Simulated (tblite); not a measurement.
## C6H13BrOSi: geometry relaxation (part 1 of 2)

C6H13BrOSi, SMILES C[Si@@H]1C[C@@H](Br)C[C@H]1CO, computed with GFN2-xTB geometry optimisation, gas phase (tblite 0.8.0).

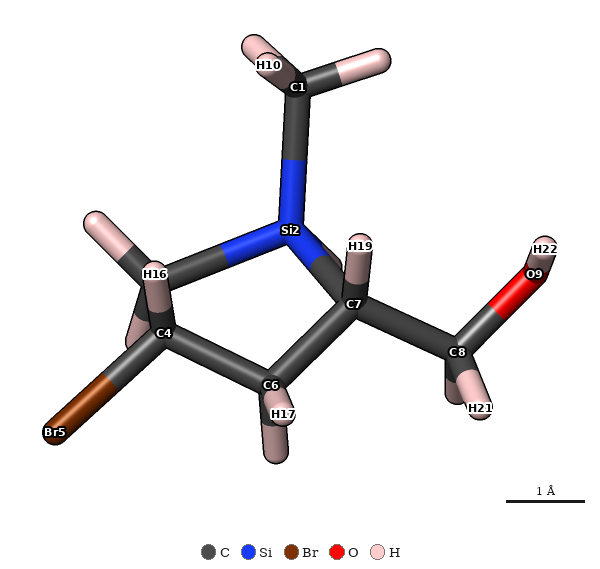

The input geometry (stick view, seen at a tilt; atoms are numbered from 1 in the order of the input). Bond lengths as drawn: Br–C 1.93 Å, C–C 1.51 to 1.55 Å, C–H 1.08 to 1.12 Å, C–O 1.43 Å, C–Si 1.86 to 1.98 Å, H–O 0.97 Å and H–Si 1.47 Å.

## Input file
```
{"job": {"xc": "GFN2-xTB", "basis": "xTB", "kind": "relax"}, "charge": 0, "multiplicity": 1}
C      2.180600    -1.066400     0.875400
Si     1.129600    -0.282900    -0.446000
C      1.116900     1.632600    -0.331700
C     -0.241300     1.979100     0.313200
Br    -0.732400     3.809600    -0.062500
C     -1.316000     1.010900    -0.219700
C     -0.797400    -0.432000    -0.003000
C     -1.538300    -1.452900    -0.840600
O     -1.217400    -2.773700    -0.402600
H      1.903700    -0.684800     1.872500
H      3.231400    -0.859500     0.712100
H      2.038300    -2.153100     0.892800
H      1.417300    -0.728100    -1.813300
H      1.183900     2.028600    -1.357800
H      1.948200     2.024500     0.251100
H     -0.177400     1.900500     1.426200
H     -2.267800     1.157600     0.300500
H     -1.493800     1.192100    -1.285100
H     -0.837800    -0.690000     1.072100
H     -1.286400    -1.380200    -1.901300
H     -2.631300    -1.323800    -0.742700
H     -1.623000    -2.888600     0.476400
```

The first line tells a small driver script what to run in tblite; the rest is the geometry in Å.

Run on 1 CPU thread, shared host.

Launch command:
```bash
OMP_NUM_THREADS=1 python <driver script> task.json out
```

## Output
```
step      E/eV     max force
  0    -798.42393    1.551
  1    -798.51566    0.502
  2    -798.54652    0.318
  3    -798.55932    0.299
  4    -798.56820    0.171
  5    -798.57179    0.133
  6    -798.57560    0.128
  7    -798.57875    0.141
  8    -798.58108    0.113
  9    -798.58250    0.087
 10    -798.58368    0.086
 11    -798.58499    0.090
 12    -798.58644    0.110
 13    -798.58787    0.089
 14    -798.58924    0.104
 15    -798.59072    0.106
 16    -798.59239    0.106
 17    -798.59412    0.116
 18    -798.59561    0.089
 19    -798.59683    0.075
 20    -798.59793    0.072
 21    -798.59903    0.090
 22    -798.60013    0.084
 23    -798.60107    0.084
 24    -798.60184    0.063
 25    -798.60254    0.055
 26    -798.60333    0.067
 27    -798.60423    0.077
 28    -798.60522    0.074
 29    -798.60627    0.074
 30    -798.60738    0.081
 31    -798.60858    0.094
 32    -798.60982    0.090
 33    -798.61095    0.077
 34    -798.61186    0.063
 35    -798.61275    0.064
 36    -798.61368    0.063
 37    -798.61499    0.081
 38    -798.61627    0.091
 39    -798.61780    0.073
 40    -798.61897    0.078
 41    -798.61993    0.078
 42    -798.62084    0.079
 43    -798.62198    0.075
 44    -798.62297    0.111
 45    -798.62421    0.089
 46    -798.62525    0.054
 47    -798.62617    0.060
 48    -798.62668    0.055
 49    -798.62717    0.043
 50    -798.62753    0.040
 51    -798.62753    0.040
 52    -798.62772    0.037
 53    -798.62824    0.036
 54    -798.62841    0.041
 55    -798.62886    0.039
 56    -798.62915    0.050
 57    -798.62948    0.048
 58    -798.62972    0.040
 59    -798.62995    0.038
 60    -798.63015    0.042
 61    -798.63035    0.038
 62    -798.63057    0.037
 63    -798.63079    0.031
 64    -798.63096    0.028
 65    -798.63110    0.026
 66    -798.63122    0.027
 67    -798.63134    0.023
 68    -798.63145    0.026
 69    -798.63156    0.032
 70    -798.63167    0.029
 71    -798.63178    0.029
 72    -798.63187    0.026
 73    -798.63195    0.020
 74    -798.63201    0.019
 75    -798.63207    0.014
 76    -798.63211    0.015
 77    -798.63215    0.016
 78    -798.63219    0.018
 79    -798.63223    0.019
 80    -798.63228    0.016
 81    -798.63232    0.017
 82    -798.63236    0.015
 83    -798.63241    0.022
 84    -798.63245    0.020
 85    -798.63249    0.012
 86    -798.63252    0.011
 87    -798.63254    0.015
 88    -798.63257    0.017
 89    -798.63259    0.011
 90    -798.63261    0.011
 91    -798.63263    0.015
 92    -798.63266    0.018
 93    -798.63269    0.018
 94    -798.63272    0.010
 95    -798.63274    0.011
 96    -798.63275    0.011
 97    -798.63278    0.016
 98    -798.63280    0.017
 99    -798.63283    0.015
100    -798.63286    0.016
101    -798.63288    0.013
102    -798.63290    0.008
103    -798.63291    0.008
104    -798.63292    0.007
105    -798.63293    0.009
106    -798.63295    0.010
107    -798.63296    0.008
108    -798.63298    0.008
109    -798.63299    0.009
110    -798.63300    0.011
111    -798.63301    0.008
112    -798.63302    0.006
113    -798.63303    0.006
114    -798.63303    0.007
115    -798.63304    0.008
116    -798.63305    0.008
117    -798.63306    0.007
118    -798.63307    0.006
119    -798.63307    0.005
120    -798.63308    0.006
121    -798.63308    0.004
122    -798.63308    0.004
```

## Trajectory as extended XYZ (Å, eV, eV/Å), 12 frames, from step=0 to step=122
```
22
Properties=species:S:1:pos:R:3:forces:R:3 step=0 energy=-798.42393
C     2.1806   -1.0664    0.8754    0.0950  -0.4470   0.8390
Si    1.1296   -0.2829   -0.4460   -1.2720   0.2020  -0.2880
C     1.1169    1.6326   -0.3317   -0.3980  -0.2300  -0.0610
C    -0.2413    1.9791    0.3132    0.3640  -0.8510   0.0700
Br   -0.7324    3.8096   -0.0625   -0.1660   0.4400  -0.0310
C    -1.3160    1.0109   -0.2197    0.2720  -0.2180   0.4160
C    -0.7974   -0.4320   -0.0030    1.2590   0.8670  -0.2610
C    -1.5383   -1.4529   -0.8406   -0.4440  -0.6020   0.5660
O    -1.2174   -2.7737   -0.4026   -0.2350   0.2930   0.0440
H     1.9037   -0.6848    1.8725    0.2100  -0.1730  -0.3750
H     3.2314   -0.8595    0.7121    0.0580  -0.0590   0.0710
H     2.0383   -2.1531    0.8928    0.1200   0.3280   0.0000
H     1.4173   -0.7281   -1.8133    0.0070  -0.0140   0.0330
H     1.1839    2.0286   -1.3578   -0.0920   0.1070   0.4840
H     1.9482    2.0245    0.2511   -0.0920   0.1730  -0.0930
H    -0.1774    1.9005    1.4262   -0.0210   0.0340  -0.7410
H    -2.2678    1.1576    0.3005    0.0540   0.0870  -0.0070
H    -1.4938    1.1921   -1.2851    0.1530  -0.0490   0.1120
H    -0.8378   -0.6900    1.0721   -0.3730   0.0540  -0.3940
H    -1.2864   -1.3802   -1.9013    0.1100  -0.0930   0.1540
H    -2.6313   -1.3238   -0.7427    0.0820   0.1390  -0.0890
H    -1.6230   -2.8886    0.4764    0.3110   0.0130  -0.4510
22
Properties=species:S:1:pos:R:3:forces:R:3 step=11 energy=-798.58499
C     2.1822   -1.0845    0.8960   -0.0030   0.0160  -0.0200
Si    1.0957   -0.2920   -0.4424    0.0770  -0.0330   0.0340
C     1.1019    1.6248   -0.3395    0.0300  -0.0590  -0.0020
C    -0.2310    1.9553    0.2977   -0.0240   0.0730  -0.0220
Br   -0.7567    3.8327   -0.0561   -0.0160  -0.0070   0.0170
C    -1.2988    1.0078   -0.2207   -0.0110  -0.0140   0.0090
C    -0.7694   -0.4142   -0.0139   -0.0680  -0.0330  -0.0180
C    -1.5508   -1.4524   -0.8207   -0.0180   0.0030  -0.0020
O    -1.2350   -2.7683   -0.4311   -0.0030  -0.0050  -0.0360
H     1.9310   -0.7056    1.8842    0.0250  -0.0260  -0.0070
H     3.2317   -0.8723    0.7170   -0.0170  -0.0210   0.0070
H     2.0587   -2.1631    0.9091    0.0050   0.0300  -0.0050
H     1.4036   -0.7430   -1.8059   -0.0270   0.0000   0.0690
H     1.1557    2.0621   -1.3366    0.0090  -0.0140   0.0150
H     1.9222    2.0410    0.2421    0.0160   0.0300  -0.0420
H    -0.1678    1.8963    1.3863   -0.0070  -0.0200  -0.0040
H    -2.2438    1.1663    0.3045   -0.0290   0.0100  -0.0610
H    -1.4631    1.1875   -1.2871    0.0110  -0.0090   0.0430
H    -0.8977   -0.6727    1.0453    0.0140   0.0150  -0.0050
H    -1.2863   -1.3992   -1.8803   -0.0380   0.0490   0.0420
H    -2.6330   -1.2695   -0.7263    0.0220  -0.0220   0.0020
H    -1.5598   -2.9175    0.4644    0.0510   0.0380  -0.0140
22
Properties=species:S:1:pos:R:3:forces:R:3 step=22 energy=-798.60013
C     2.1975   -1.0983    0.9164    0.0010  -0.0080   0.0090
Si    1.0891   -0.2970   -0.3988    0.0180  -0.0370   0.0100
C     1.0972    1.6233   -0.3431   -0.0190  -0.0240   0.0010
C    -0.2373    1.9553    0.2937    0.0020   0.0780  -0.0020
Br   -0.7807    3.8336   -0.0365    0.0420  -0.0280  -0.0040
C    -1.2994    1.0104   -0.2382    0.0170   0.0340   0.0290
C    -0.7880   -0.4102    0.0010    0.0390   0.0010   0.0010
C    -1.5735   -1.4294   -0.8182    0.0050  -0.0610  -0.0070
O    -1.2319   -2.7534   -0.4906    0.0710  -0.0450   0.0060
H     1.9809   -0.7393    1.9200   -0.0190  -0.0120  -0.0320
H     3.2450   -0.8947    0.7167   -0.0280   0.0070  -0.0210
H     2.0690   -2.1765    0.9097   -0.0030   0.0210   0.0200
H     1.3752   -0.7824   -1.7517    0.0130  -0.0010  -0.0060
H     1.1379    2.0267   -1.3555   -0.0210  -0.0020   0.0130
H     1.9210    2.0722    0.2097   -0.0190  -0.0260  -0.0010
H    -0.1736    1.8830    1.3822   -0.0200  -0.0020  -0.0200
H    -2.2623    1.1826    0.2471   -0.0230   0.0210  -0.0100
H    -1.4252    1.1733   -1.3120   -0.0050   0.0100   0.0260
H    -0.9312   -0.6597    1.0599   -0.0310   0.0250   0.0090
H    -1.3391   -1.3289   -1.8795   -0.0280   0.0310  -0.0250
H    -2.6558   -1.2720   -0.6888   -0.0020   0.0180   0.0200
H    -1.4253   -2.8990    0.4426    0.0090  -0.0020  -0.0150
22
Properties=species:S:1:pos:R:3:forces:R:3 step=33 energy=-798.61095
C     2.1883   -1.1171    0.9275    0.0050  -0.0010   0.0200
Si    1.0655   -0.3223   -0.3737   -0.0480   0.0460  -0.0160
C     1.0821    1.5970   -0.3400   -0.0140   0.0550   0.0060
C    -0.2442    1.9626    0.2986    0.0250   0.0210  -0.0220
Br   -0.7258    3.8516   -0.0480    0.0010  -0.0170   0.0100
C    -1.3133    1.0340   -0.2488    0.0440   0.0160   0.0220
C    -0.8159   -0.3885    0.0156   -0.0030  -0.0020  -0.0020
C    -1.5802   -1.4162   -0.8072   -0.0200  -0.0420   0.0110
O    -1.1302   -2.7240   -0.5520    0.0420  -0.0330  -0.0550
H     1.9897   -0.7520    1.9299   -0.0180   0.0170   0.0460
H     3.2259   -0.9022    0.6982    0.0360   0.0130   0.0060
H     2.0767   -2.1954    0.9355   -0.0370  -0.0250  -0.0080
H     1.3760   -0.8174   -1.7159   -0.0290  -0.0150  -0.0400
H     1.1018    1.9844   -1.3593    0.0360  -0.0080  -0.0070
H     1.9191    2.0504    0.1869   -0.0080  -0.0090   0.0290
H    -0.1951    1.8894    1.3885    0.0050   0.0080  -0.0510
H    -2.2902    1.2207    0.2055    0.0490   0.0070   0.0060
H    -1.4061    1.1911   -1.3273   -0.0180  -0.0010   0.0370
H    -0.9844   -0.6230    1.0745    0.0130   0.0140  -0.0010
H    -1.4123   -1.2538   -1.8736   -0.0230   0.0110  -0.0040
H    -2.6586   -1.3330   -0.6079   -0.0540  -0.0200  -0.0280
H    -1.2790   -2.9170    0.3792    0.0160  -0.0360   0.0410
22
Properties=species:S:1:pos:R:3:forces:R:3 step=44 energy=-798.62297
C     2.1546   -1.1186    0.9447   -0.0050  -0.0180   0.0030
Si    1.0283   -0.3373   -0.3639    0.0110   0.0410  -0.0260
C     1.0903    1.5804   -0.3438    0.0100   0.0510  -0.0030
C    -0.2307    1.9784    0.2804   -0.0440  -0.0260  -0.0140
Br   -0.6735    3.8726   -0.0706   -0.0130   0.0170  -0.0290
C    -1.3227    1.0658   -0.2533    0.0090  -0.0940   0.0170
C    -0.8530   -0.3666    0.0289   -0.0590  -0.0560  -0.0170
C    -1.5935   -1.4245   -0.7876   -0.0310  -0.0100  -0.0140
O    -0.9978   -2.6966   -0.6393   -0.0120   0.1100   0.0010
H     1.9644   -0.7496    1.9475   -0.0380   0.0360   0.0230
H     3.1927   -0.9097    0.7099    0.0140   0.0070  -0.0030
H     2.0366   -2.1954    0.9588   -0.0130  -0.0590   0.0010
H     1.3140   -0.8522   -1.7049   -0.0140  -0.0080  -0.0070
H     1.1427    1.9634   -1.3624   -0.0070   0.0060  -0.0340
H     1.9248    2.0177    0.1982    0.0510  -0.0140   0.0350
H    -0.1849    1.9143    1.3699    0.0070  -0.0160  -0.0060
H    -2.2880    1.2831    0.2142    0.0520  -0.0190  -0.0570
H    -1.4205    1.2120   -1.3342   -0.0220  -0.0030   0.0950
H    -1.0239   -0.5812    1.0917    0.0070  -0.0020  -0.0240
H    -1.5213   -1.1944   -1.8550    0.0110  -0.0150   0.0690
H    -2.6626   -1.4665   -0.5222    0.0760   0.0270   0.0190
H    -1.0867   -2.9759    0.2792    0.0100   0.0430  -0.0310
```

Run time: the GFN2-xTB geometry optimisation behind this (22 atoms in its input) took 1.2 s of wall time on one thread of Arm Neoverse V1. The machine was shared with other jobs.
